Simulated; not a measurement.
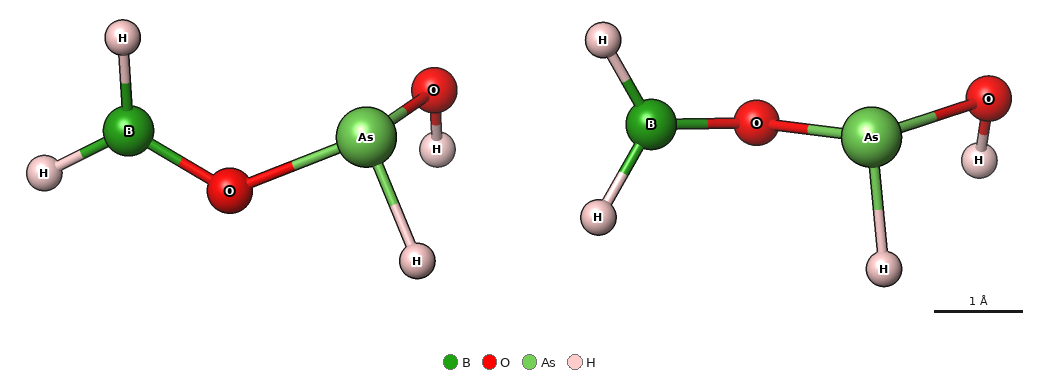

Two geometries of BAsH4O2, drawn at one scale. One is the start of a relaxation, the other its converged end. A ball-and-stick model, seen at a tilt.

Theory: RKS BHLYP/def2-SVP. Set-up: no spin polarisation; force threshold 0.015 eV/Å; at most 40 steps.

Question: Which of the two is the end point?

Answer: The left one is the relaxed one. The run was meant to prepare an end point of a later path (torsion) calculation, from a guessed geometry; whether the relaxed structure still is that end point isn't judged here. Over 15 accepted moves (17 points after the start) the energy falls by 27.0 kcal/mol. The largest force component goes from 3.4 to 0.0097 eV/Å. The line search rejected the trial steps at points 9, 15 of the run, counted from 0. An H atom moves most after the best rigid fit: 1.04 Å. By element the largest moves are H 1.04 Å, O 1.00 Å, As 0.16 Å, B 0.09 Å. Some distances before and after: As–O 1.918 → 1.762 Å, B–O 1.398 → 1.341 Å, B–H 1.239 → 1.201 Å, As–O 1.847 → 1.813 Å. Bond angles that change, for instance: B–O–As 104.4° → 123.6°, As–O–H 103.4° → 113.8°, O–As–O 89.8° → 98.6°. Among other motions, groups turn about B–O by about 95°, As–O by about 65°.

Timing: the BHLYP/def2-SVP relaxation behind this (8 atoms in its input) took 69 s of wall time on 2 threads of Arm Neoverse N1, with a peak memory of 0.2 GiB. Command: `dft run input.yaml --threads 2 --pin off --max-ram 3072MiB --backend cpu --events-out ev --progress --plain --runs-dir out`. The host was shared with other jobs. The program was a development build.
